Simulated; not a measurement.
# C3H3NS: harmonic frequencies at the relaxed geometry

At which frequencies does C3H3NS vibrate? The task is harmonic frequencies at the relaxed geometry, for C3H3NS.

All numbers are computed with the Python package of the program. Level of theory: PBE0/def2-SVP.

### 1 The system

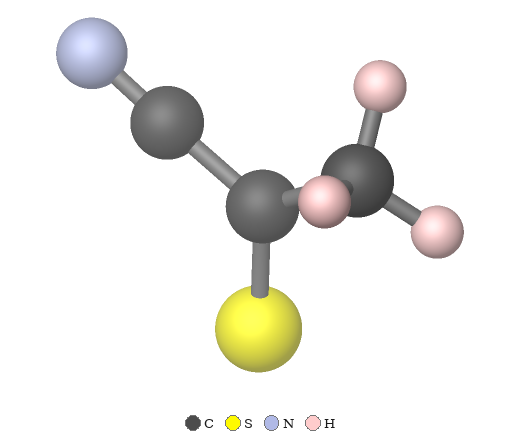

The structure that the script starts from, seen from a chosen angle (carbon dark grey, sulfur yellow, nitrogen light blue, hydrogen pink).

No structure file is read: the coordinates are typed or built in the script.

### 2 The script

freq_c3h3ns.py

```python
# -*- coding: utf-8 -*-
from dataclasses import dataclass
import itertools

import dft as az
from ase.data import atomic_numbers, covalent_radii
import numpy as np
from rdkit import Chem
from rdkit.Chem import AllChem


@dataclass
class Options:
    basis: str = "def2-SVP"
    functional: str = "pbe0"


settings = Options()

rd = Chem.AddHs(Chem.MolFromSmiles("CC(=S)C#N"))
AllChem.EmbedMolecule(rd, randomSeed=762)
AllChem.UFFOptimizeMolecule(rd)
molecule = az.Crystal.molecule()
for atom, xyz in zip(rd.GetAtoms(), rd.GetConformer().GetPositions()):
    molecule = molecule.atom(atom.GetSymbol(), xyz.round(5).tolist())

base = (
    molecule.calculation()
    .basis(gaussian=settings.basis)
    .functional(settings.functional)
)
symbols = [site.symbol for site in molecule.cartesian_sites]
start = np.array([site.position_ang for site in molecule.cartesian_sites], dtype=float)
def progress(event):
    if event["event"] == "relax_step":
        row = event["data"]
        print(f"step {row['step']:3d}  E = {row['lagrangian_ev']:.6f} eV  largest force component {row['allowed_force_max_ev_ang']:.4f} eV/A")


summary = base.relax(force_tolerance=0.003).session().plan().execute(on_event=progress).report
end = np.array(summary["positions_ang"])

radius = [covalent_radii[atomic_numbers[s]] for s in symbols]
span = lambda where, i, j: np.linalg.norm(where[i] - where[j])
bonded = [(i, j) for i, j in itertools.combinations(range(len(symbols)), 2) if min(span(start, i, j), span(end, i, j)) < 1.2 * (radius[i] + radius[j])]
print("pair        before    after (A)")
for i, j in bonded:
    print(f"{symbols[i]}{i}-{symbols[j]}{j}".ljust(10), f"{span(start, i, j):8.4f} {span(end, i, j):8.4f}")
for first, second in list(itertools.combinations(bonded, 2)):
    shared = set(first) & set(second)
    if shared and symbols[(j := shared.pop())] != "H":
        i, k = sorted((set(first) | set(second)) - {j})
        u, v = end[i] - end[j], end[k] - end[j]
        angle = np.degrees(np.arccos(np.clip(u @ v / np.linalg.norm(u) / np.linalg.norm(v), -1, 1)))
        print(f"final angle {symbols[i]}{i}-{symbols[j]}{j}-{symbols[k]}{k}: {angle:.2f} deg")

minimum = az.Crystal.molecule()
for symbol, place in zip(symbols, end):
    minimum = minimum.atom(symbol, place.tolist())
vibrating = (
    minimum.calculation()
    .basis(gaussian=settings.basis)
    .functional(settings.functional)
    .phonons(temperatures=(100, 500, 100))
)
vib = vibrating.run(threads=1).report["vibrations"]
sums = vib["harmonic_sums"]
modes = [m["omega_inv_cm"] for m in sums["modes_at_gamma"] if m["rigid_motion"] == "no"]
print("frequencies (1/cm):", " ".join(f"{w:.0f}" for w in modes))
print("imaginary modes:", sum(w < 0 for w in modes), " zero-point energy:", round(sums["zero_point_energy_ev"], 4), "eV")
print("T (K)   F_vib (eV)   S_vib (meV/K)   C_vib (meV/K)")
for row in zip(sums["temperatures_k"], sums["vibrational_free_energy_ev"], vib["entropy_ev_per_k"], vib["heat_capacity_ev_per_k"]):
    print(f"{row[0]:6.1f} {row[1]:11.4f} {1000 * row[2]:13.4f} {1000 * row[3]:15.4f}")
```

### 3 Running it

The run is started by

```sh
$ python freq_c3h3ns.py
```

Log:

```text
step   1  E = -15467.605217 eV  largest force component 0.9699 eV/A
step   2  E = -15467.643560 eV  largest force component 0.3469 eV/A
step   3  E = -15467.647622 eV  largest force component 0.1082 eV/A
step   4  E = -15467.647829 eV  largest force component 0.0339 eV/A
step   5  E = -15467.647857 eV  largest force component 0.0141 eV/A
step   6  E = -15467.647875 eV  largest force component 0.0065 eV/A
step   7  E = -15467.647879 eV  largest force component 0.0023 eV/A
step   8  E = -15467.647930 eV  largest force component 0.0133 eV/A
step   9  E = -15467.647977 eV  largest force component 0.0195 eV/A
step  10  E = -15467.648143 eV  largest force component 0.0411 eV/A
step  11  E = -15467.658375 eV  largest force component 0.1587 eV/A
step  12  E = -15467.589177 eV  largest force component 1.3224 eV/A
step  13  E = -15467.670118 eV  largest force component 0.1026 eV/A
step  14  E = -15467.680153 eV  largest force component 0.1943 eV/A
step  15  E = -15467.686696 eV  largest force component 0.4723 eV/A
step  16  E = -15467.695510 eV  largest force component 0.4634 eV/A
step  17  E = -15467.704591 eV  largest force component 0.0233 eV/A
step  18  E = -15467.705155 eV  largest force component 0.0444 eV/A
step  19  E = -15467.702760 eV  largest force component 0.2273 eV/A
step  20  E = -15467.705397 eV  largest force component 0.0095 eV/A
step  21  E = -15467.705424 eV  largest force component 0.0094 eV/A
step  22  E = -15467.705426 eV  largest force component 0.0060 eV/A
step  23  E = -15467.705427 eV  largest force component 0.0015 eV/A
pair        before    after (A)
C0-C1        1.4946   1.4951
C0-H5        1.1110   1.1029
C0-H6        1.1102   1.1029
C0-H7        1.1102   1.0966
C1-S2        1.6346   1.6259
C1-C3        1.4381   1.4397
C3-N4        1.1572   1.1607
final angle C1-C0-H5: 110.06 deg
final angle C1-C0-H6: 110.06 deg
final angle C1-C0-H7: 110.25 deg
final angle C0-C1-S2: 125.29 deg
final angle C0-C1-C3: 115.68 deg
final angle H5-C0-H6: 106.64 deg
final angle H5-C0-H7: 109.89 deg
final angle H6-C0-H7: 109.89 deg
final angle S2-C1-C3: 119.03 deg
final angle C1-C3-N4: 179.40 deg
frequencies (1/cm): 140 181 271 349 570 583 699 955 996 1221 1282 1368 1434 1441 2366 3051 3134 3201
imaginary modes: 0  zero-point energy: 1.4408 eV
T (K)   F_vib (eV)   S_vib (meV/K)   C_vib (meV/K)
 100.0      1.4386        0.0763          0.1581
 200.0      1.4226        0.2453          0.3432
 300.0      1.3896        0.4153          0.5035
 400.0      1.3397        0.5804          0.6479
 500.0      1.2737        0.7385          0.7706
```

It took 2.8 min on 1 thread of Arm Neoverse V2, shared host; peak memory 0.31 GiB.

### 4 The engine's runs

From the records of these 2 runs:

```tsv
run	kind of run	energy from run 2 (eV)	SCF cycles in all	CPU time (s)
1	relaxation	0.0000	175	74
2	phonons	0.0000	305	94
```

### 5 Path of the relaxation of run 1

Relaxation path:

| step | E - E(step 1) (eV) | largest force component (eV/Å) |
| --- | --- | --- |
| 1 | 0.0000 | 0.9699 |
| 2 | -0.0383 | 0.3469 |
| 3 | -0.0424 | 0.1082 |
| 4 | -0.0426 | 0.0339 |
| 5 | -0.0426 | 0.0141 |
| 6 | -0.0427 | 0.0065 |
| 7 | -0.0427 | 0.0023 |
| 8 | -0.0427 | 0.0133 |
| 9 | -0.0428 | 0.0195 |
| 10 | -0.0429 | 0.0411 |
| 11 | -0.0532 | 0.1587 |
| 12 | 0.0160 | 1.3224 |
| 13 | -0.0649 | 0.1026 |
| 14 | -0.0749 | 0.1943 |
| 15 | -0.0815 | 0.4723 |
| 16 | -0.0903 | 0.4634 |
| 17 | -0.0994 | 0.0233 |
| 18 | -0.0999 | 0.0444 |
| 19 | -0.0975 | 0.2273 |
| 20 | -0.1002 | 0.0095 |
| 21 | -0.1002 | 0.0094 |
| 22 | -0.1002 | 0.0060 |
| 23 | -0.1002 | 0.0015 |

Step 1 is the start. Steps 12, 19 were tried and not accepted.

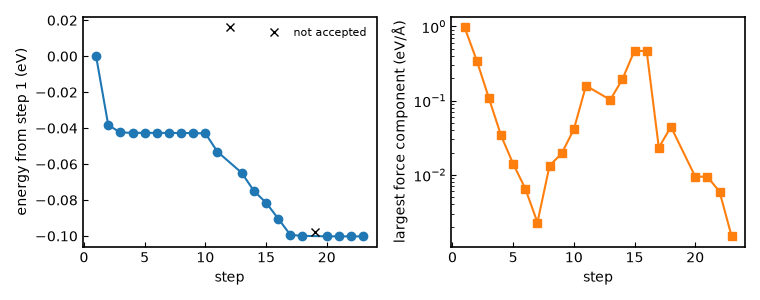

Energy and largest force along the relaxation.

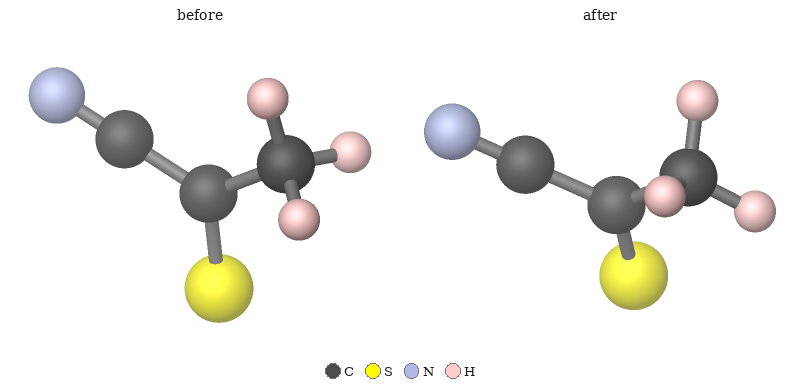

The structure before (left) and after (right) the relaxation, drawn at the same scale.

Before: Bond lengths: C1–C2 1.495 Å, C2–S3 1.635 Å, C2–C4 1.438 Å, C4–N5 1.157 Å, C1–H6 1.111 Å, C1–H7 1.110 Å, C1–H8 1.110 Å. Angles: C1–C2–S3 120.0°, C1–C2–C4 120.6°, S3–C2–C4 119.4°, C2–C1–H6 110.9°, C2–C1–H7 109.7°, C2–C1–H8 109.7°, H6–C1–H7 108.7°, H6–C1–H8 108.7°, H7–C1–H8 109.2°, C2–C4–N5 180.0°.

After: Bond lengths: C1–C2 1.495 Å, C2–S3 1.626 Å, C2–C4 1.440 Å, C4–N5 1.161 Å, C1–H6 1.103 Å, C1–H7 1.103 Å, C1–H8 1.097 Å. Angles: C1–C2–S3 125.3°, C1–C2–C4 115.7°, S3–C2–C4 119.0°, C2–C1–H6 110.1°, C2–C1–H7 110.1°, C2–C1–H8 110.2°, H6–C1–H7 106.6°, H6–C1–H8 109.9°, H7–C1–H8 109.9°, C2–C4–N5 179.4°.

### 6 Vibrations

Frequencies (cm⁻¹; negative: imaginary): 140, 181, 271, 349, 570, 583, 699, 955, 996, 1221, 1282, 1368, 1434, 1441, 2366, 3051, 3134, 3201.

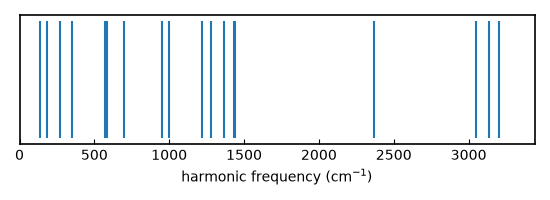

The harmonic frequencies as lines of equal height (no intensities).

### 7 Summary of results

| quantity | value |
| --- | --- |
| runs compared | 2 |
| moves of the relaxation of run 1 | 20 |
| energy gained in run 1 | 0.100 eV |
| last largest force component of run 1 | 0.0015 eV/Å |
| highest frequency | 3201 cm⁻¹ |
| imaginary modes | 0 |
| zero-point energy | 1.441 eV |

In words: Run 1: The relaxation took 20 moves; the largest shift is 0.790 Å, of atom 7 (H). All frequencies are real, so the geometry is a minimum. The values are harmonic; measured fundamentals also hold anharmonic shifts, mostly downward for stretches. What to keep in mind:
- The frequencies are harmonic and unscaled, in a modest basis.
- The result belongs to the one conformer reached from this start, and soft torsions count as harmonic oscillators.
